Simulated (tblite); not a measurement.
# Geometry relaxation of C3H7O3Si (part 4 of 4)

The same run, continued: C3H7O3Si, multiplicity 2; GFN2-xTB geometry optimisation, gas phase (tblite 0.8.0). It belongs to a series of runs on one base structure; here: H removed from Si.

Geometry of the input (Å):
```
C  0.3488  -1.4949  0.0554
C  0.1142  -0.1523  0.6891
Si -1.6852  0.2025  0.6870
O  -2.2786  0.7039  -0.8591
C  0.8974  0.9039  -0.0110
O  0.2386  1.8420  -0.5196
O  2.2783  0.8733  -0.1385
H  0.4429  -1.3190  -1.0383
H  -0.5519  -2.1198  0.2593
H  1.2162  -2.0353  0.4010
H  0.4844  -0.2401  1.7573
H  -2.0281  1.2597  1.6762
H  -2.2286  -0.0396  -1.5074
H  2.7510  1.6152  -0.6332
```

**Trajectory as extended XYZ, continued**
```
14
Properties=species:S:1:pos:R:3:forces:R:3 step=102 energy=-651.02437
C     0.2574   -1.7328   -0.0226    0.0010  -0.0020   0.0380
C     0.2282   -0.3701    0.6581    0.0180   0.0070   0.0040
Si   -1.5682    0.3407    0.7929   -0.0070  -0.0390  -0.0470
O    -2.1219    0.6078   -0.7014    0.0820   0.0140   0.0340
C     0.8129    0.6848   -0.1903   -0.0990   0.0150   0.0050
O     0.5401    0.8638   -1.3661    0.0360   0.0020   0.0410
O     1.5756    1.5640    0.4893   -0.0480  -0.0180  -0.0020
H    -0.1786   -1.6618   -1.0155    0.0130  -0.0050  -0.0430
H    -0.3101   -2.4586    0.5531    0.0130  -0.0380   0.0270
H     1.2834   -2.0850   -0.1229   -0.0200  -0.0210  -0.0040
H     0.7290   -0.3837    1.6256   -0.0120  -0.0320  -0.0570
H    -1.6171    1.5485    1.6084   -0.0030   0.0580   0.0090
H    -1.4569    0.7980   -1.3838   -0.0760  -0.0280  -0.0010
H     1.8254    2.2838   -0.1069    0.1020   0.0880  -0.0070
14
Properties=species:S:1:pos:R:3:forces:R:3 step=104 energy=-651.02846
C     0.2555   -1.7404   -0.0301    0.0300   0.0110   0.0140
C     0.2396   -0.3775    0.6517   -0.0180  -0.0100  -0.0240
Si   -1.5497    0.3483    0.8003    0.0090   0.0130  -0.0100
O    -2.1308    0.5972   -0.6856    0.0110  -0.0120  -0.0070
C     0.8195    0.6877   -0.1877   -0.1150  -0.0100  -0.0010
O     0.5694    0.8638   -1.3673    0.0080  -0.0230   0.0000
O     1.5427    1.5827    0.5132    0.0380   0.0350   0.0370
H    -0.1785   -1.6681   -1.0248   -0.0110  -0.0040   0.0060
H    -0.3112   -2.4625    0.5517   -0.0170  -0.0170  -0.0040
H     1.2764   -2.1055   -0.1349    0.0100   0.0110   0.0070
H     0.7396   -0.3978    1.6178    0.0180  -0.0280  -0.0200
H    -1.5792    1.5833    1.5794    0.0030   0.0080   0.0100
H    -1.4979    0.7778   -1.3958   -0.0170  -0.0090  -0.0080
H     1.8039    2.3106   -0.0699    0.0530   0.0350  -0.0020
14
Properties=species:S:1:pos:R:3:forces:R:3 step=106 energy=-651.02937
C     0.2574   -1.7412   -0.0299   -0.0010  -0.0010  -0.0150
C     0.2373   -0.3776    0.6488   -0.0290  -0.0080  -0.0090
Si   -1.5514    0.3474    0.8001    0.0130   0.0200   0.0110
O    -2.1366    0.5928   -0.6841   -0.0200  -0.0120  -0.0080
C     0.8136    0.6912   -0.1881   -0.0350  -0.0100   0.0050
O     0.5701    0.8689   -1.3680   -0.0220  -0.0240  -0.0350
O     1.5379    1.5829    0.5166    0.0680   0.0520   0.0490
H    -0.1810   -1.6734   -1.0231   -0.0080  -0.0070   0.0070
H    -0.3038   -2.4658    0.5553   -0.0110   0.0010  -0.0090
H     1.2792   -2.1023   -0.1375    0.0210   0.0120   0.0050
H     0.7399   -0.3994    1.6127    0.0190  -0.0090   0.0090
H    -1.5746    1.5862    1.5743   -0.0010   0.0000   0.0110
H    -1.5103    0.7834   -1.3963    0.0020  -0.0080  -0.0270
H     1.8218    2.3063   -0.0630    0.0030  -0.0030   0.0060
14
Properties=species:S:1:pos:R:3:forces:R:3 step=108 energy=-651.02992
C     0.2596   -1.7398   -0.0301   -0.0160   0.0000  -0.0090
C     0.2320   -0.3773    0.6502   -0.0050   0.0050   0.0100
Si   -1.5547    0.3509    0.7984   -0.0010   0.0020  -0.0020
O    -2.1420    0.5903   -0.6867    0.0010  -0.0060   0.0130
C     0.8087    0.6924   -0.1857    0.0230  -0.0050   0.0110
O     0.5637    0.8702   -1.3651   -0.0260  -0.0060  -0.0350
O     1.5439    1.5788    0.5166    0.0350   0.0330   0.0220
H    -0.1810   -1.6751   -1.0222   -0.0030   0.0010  -0.0070
H    -0.2979   -2.4683    0.5538   -0.0010  -0.0020   0.0010
H     1.2842   -2.0925   -0.1382    0.0100   0.0020   0.0030
H     0.7353   -0.4007    1.6145    0.0040   0.0000  -0.0040
H    -1.5700    1.5883    1.5748   -0.0080   0.0060   0.0020
H    -1.5154    0.7821   -1.3989   -0.0060  -0.0100  -0.0170
H     1.8330    2.3002   -0.0637   -0.0090  -0.0200   0.0130
14
Properties=species:S:1:pos:R:3:forces:R:3 step=111 energy=-651.03021
C     0.2609   -1.7391   -0.0313    0.0000   0.0060   0.0030
C     0.2309   -0.3770    0.6509    0.0070   0.0020   0.0040
Si   -1.5543    0.3546    0.7976    0.0030  -0.0070   0.0040
O    -2.1494    0.5887   -0.6848   -0.0150  -0.0140   0.0110
C     0.8116    0.6927   -0.1830   -0.0010  -0.0090   0.0070
O     0.5632    0.8719   -1.3616   -0.0050   0.0090  -0.0240
O     1.5520    1.5754    0.5195    0.0030  -0.0020   0.0150
H    -0.1796   -1.6757   -1.0235   -0.0030   0.0060  -0.0050
H    -0.2936   -2.4700    0.5523   -0.0060   0.0000   0.0020
H     1.2873   -2.0880   -0.1388   -0.0020   0.0020   0.0000
H     0.7324   -0.4024    1.6160    0.0060  -0.0010  -0.0010
H    -1.5672    1.5948    1.5694   -0.0070   0.0070   0.0020
H    -1.5322    0.7752   -1.4055    0.0150  -0.0010  -0.0150
H     1.8373    2.2985   -0.0592    0.0070   0.0010  -0.0030
14
Properties=species:S:1:pos:R:3:forces:R:3 step=113 energy=-651.03029
C     0.2610   -1.7386   -0.0310    0.0030   0.0010  -0.0020
C     0.2318   -0.3765    0.6516   -0.0040  -0.0070  -0.0050
Si   -1.5540    0.3542    0.7974    0.0050   0.0020   0.0130
O    -2.1516    0.5852   -0.6843   -0.0210  -0.0160   0.0080
C     0.8124    0.6927   -0.1825   -0.0040   0.0040  -0.0020
O     0.5629    0.8739   -1.3607    0.0010   0.0050  -0.0100
O     1.5546    1.5736    0.5208    0.0040   0.0000   0.0040
H    -0.1802   -1.6747   -1.0231    0.0000   0.0050   0.0030
H    -0.2924   -2.4706    0.5524   -0.0060   0.0080   0.0010
H     1.2876   -2.0872   -0.1394   -0.0050   0.0030  -0.0020
H     0.7345   -0.4018    1.6159    0.0040  -0.0030   0.0060
H    -1.5705    1.5972    1.5655   -0.0020  -0.0020   0.0000
H    -1.5379    0.7758   -1.4066    0.0200  -0.0020  -0.0160
H     1.8413    2.2963   -0.0580    0.0060   0.0010   0.0010
14
Properties=species:S:1:pos:R:3:forces:R:3 step=115 energy=-651.03043
C     0.2606   -1.7369   -0.0306    0.0010  -0.0050  -0.0050
C     0.2327   -0.3756    0.6533   -0.0110  -0.0040  -0.0080
Si   -1.5538    0.3540    0.7976   -0.0020   0.0040   0.0120
O    -2.1526    0.5774   -0.6849   -0.0020  -0.0080  -0.0030
C     0.8121    0.6936   -0.1812    0.0050   0.0140  -0.0130
O     0.5602    0.8773   -1.3588    0.0030  -0.0020   0.0100
O     1.5588    1.5718    0.5211    0.0050   0.0040  -0.0120
H    -0.1803   -1.6710   -1.0228    0.0010   0.0030   0.0050
H    -0.2941   -2.4691    0.5515   -0.0030   0.0090   0.0000
H     1.2869   -2.0863   -0.1392   -0.0060   0.0010  -0.0010
H     0.7374   -0.4017    1.6167   -0.0040   0.0000   0.0040
H    -1.5766    1.5995    1.5618    0.0030  -0.0070  -0.0020
H    -1.5398    0.7742   -1.4071    0.0060  -0.0100   0.0040
H     1.8477    2.2922   -0.0595    0.0030   0.0010   0.0100
14
Properties=species:S:1:pos:R:3:forces:R:3 step=117 energy=-651.03057
C     0.2590   -1.7346   -0.0311   -0.0020  -0.0020  -0.0010
C     0.2337   -0.3744    0.6550   -0.0040   0.0060  -0.0030
Si   -1.5530    0.3542    0.7991   -0.0090  -0.0010  -0.0010
O    -2.1516    0.5680   -0.6851    0.0170   0.0020  -0.0160
C     0.8127    0.6956   -0.1792    0.0070   0.0050  -0.0120
O     0.5582    0.8802   -1.3562    0.0010  -0.0050   0.0050
O     1.5626    1.5728    0.5206    0.0050   0.0000  -0.0060
H    -0.1791   -1.6656   -1.0242   -0.0020   0.0020   0.0000
H    -0.3005   -2.4644    0.5493    0.0000   0.0010  -0.0040
H     1.2841   -2.0875   -0.1376   -0.0020  -0.0020   0.0000
H     0.7391   -0.4044    1.6181   -0.0060   0.0110  -0.0050
H    -1.5794    1.6018    1.5592    0.0050  -0.0030  -0.0020
H    -1.5382    0.7665   -1.4077   -0.0130  -0.0160   0.0300
H     1.8518    2.2914   -0.0622    0.0020   0.0030   0.0130
14
Properties=species:S:1:pos:R:3:forces:R:3 step=120 energy=-651.03070
C     0.2570   -1.7328   -0.0323    0.0000   0.0070   0.0010
C     0.2345   -0.3729    0.6549    0.0010   0.0020   0.0010
Si   -1.5528    0.3538    0.8009    0.0040   0.0020  -0.0030
O    -2.1523    0.5604   -0.6838    0.0010   0.0000  -0.0120
C     0.8154    0.6977   -0.1781   -0.0120  -0.0120   0.0020
O     0.5600    0.8818   -1.3546    0.0010   0.0030  -0.0210
O     1.5655    1.5746    0.5212    0.0050  -0.0090   0.0130
H    -0.1786   -1.6620   -1.0262   -0.0010   0.0020  -0.0010
H    -0.3065   -2.4604    0.5469    0.0000  -0.0040  -0.0050
H     1.2811   -2.0894   -0.1363    0.0000  -0.0020  -0.0020
H     0.7389   -0.4063    1.6182    0.0020   0.0180   0.0000
H    -1.5762    1.6046    1.5554    0.0000   0.0010   0.0000
H    -1.5407    0.7561   -1.4080   -0.0030  -0.0100   0.0220
H     1.8540    2.2944   -0.0603    0.0030   0.0030   0.0050
14
Properties=species:S:1:pos:R:3:forces:R:3 step=122 energy=-651.03088
C     0.2556   -1.7299   -0.0335    0.0010   0.0050  -0.0020
C     0.2345   -0.3704    0.6550   -0.0020  -0.0060   0.0000
Si   -1.5536    0.3538    0.8031    0.0140   0.0050   0.0020
O    -2.1561    0.5483   -0.6818   -0.0130  -0.0020   0.0000
C     0.8169    0.6998   -0.1776   -0.0170  -0.0100   0.0060
O     0.5603    0.8860   -1.3533    0.0010   0.0060  -0.0200
O     1.5709    1.5722    0.5230    0.0030  -0.0060   0.0100
H    -0.1773   -1.6563   -1.0287    0.0020   0.0010   0.0030
H    -0.3115   -2.4574    0.5423    0.0000   0.0000  -0.0010
H     1.2789   -2.0893   -0.1352   -0.0010   0.0000  -0.0030
H     0.7400   -0.4035    1.6176    0.0040   0.0080   0.0070
H    -1.5750    1.6103    1.5486   -0.0030  -0.0010   0.0000
H    -1.5455    0.7419   -1.4064    0.0100   0.0000  -0.0020
H     1.8613    2.2938   -0.0552    0.0010   0.0010  -0.0010
14
Properties=species:S:1:pos:R:3:forces:R:3 step=124 energy=-651.03094
C     0.2556   -1.7287   -0.0338    0.0000   0.0000  -0.0010
C     0.2339   -0.3698    0.6555   -0.0010  -0.0020  -0.0010
Si   -1.5538    0.3545    0.8039    0.0040   0.0010   0.0020
O    -2.1573    0.5444   -0.6814   -0.0020   0.0000   0.0010
C     0.8154    0.7001   -0.1778   -0.0020   0.0000   0.0000
O     0.5582    0.8883   -1.3532    0.0000   0.0010  -0.0010
O     1.5727    1.5696    0.5233    0.0010   0.0000   0.0000
H    -0.1757   -1.6536   -1.0295    0.0010   0.0000   0.0010
H    -0.3127   -2.4569    0.5399    0.0000   0.0000   0.0010
H     1.2789   -2.0883   -0.1347   -0.0010   0.0010  -0.0010
H     0.7408   -0.4008    1.6176   -0.0010   0.0000   0.0010
H    -1.5768    1.6124    1.5470   -0.0010  -0.0010  -0.0010
H    -1.5447    0.7369   -1.4049    0.0030   0.0010  -0.0030
H     1.8647    2.2913   -0.0541    0.0000   0.0000   0.0010
```

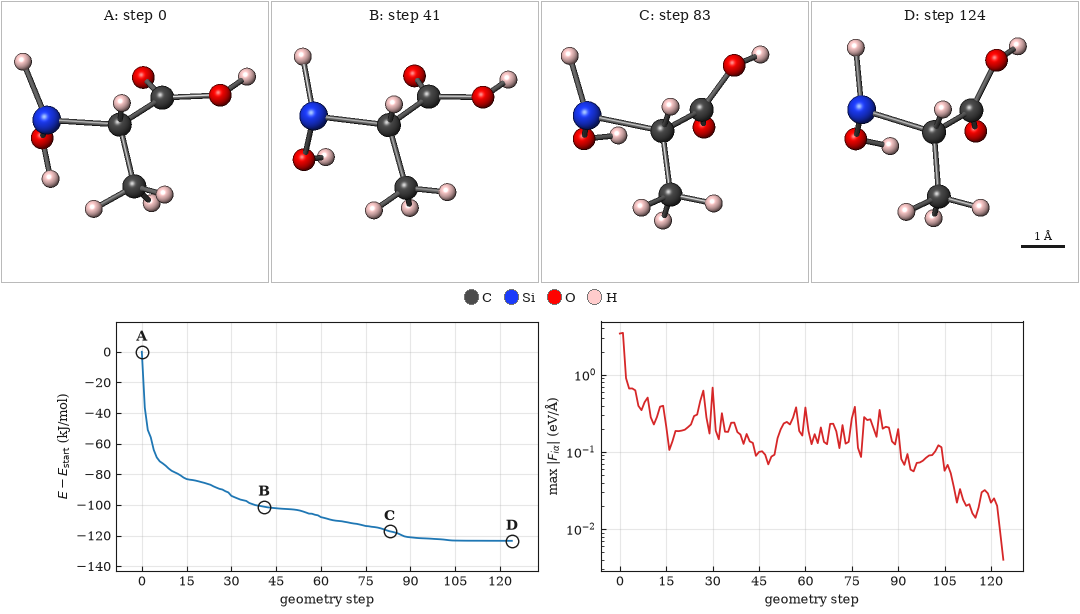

Fig. 1: Frames of the relaxation (ball-and-stick view, seen at a tilt) above the curves, on which the letters mark them (steps are counted from 0).

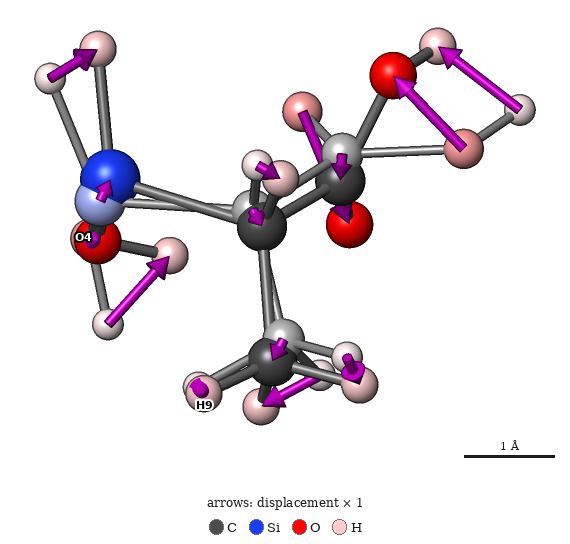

Fig. 2: Start (faint) and end (solid) with the displacements as pink arrows, at true length (ball-and-stick view, seen at a tilt). The two geometries are laid on each other by the best rigid fit. O6 moves most after the best rigid fit: 1.37 Å. Largest moves by element: O 1.37 Å, H 1.17 Å, C 0.30 Å, Si 0.27 Å. Among the contacts that change: Si3–O4 1.730 → 1.614 Å, C2–Si3 1.834 → 1.935 Å, C2–H11 1.134 → 1.088 Å, O7–H14 1.009 → 0.969 Å. Among the angles that change: Si3–C2–C5 112.2° → 97.8°, C2–C5–O7 123.4° → 113.3°, C5–O7–H14 119.7° → 109.8°. After 124 geometry steps the energy has fallen by 123.4 kJ/mol. The largest force component goes from 3.4 to 0.004 eV/Å. (Atoms are counted from 1 in the order of the input.)

**Key numbers**

- outcome: converged
- total energy: −651.0309 eV
- wall time: 0.78 s
- peak memory: 0.17 GiB

Hardware: one thread of Arm Neoverse V1. The host was shared with other jobs.
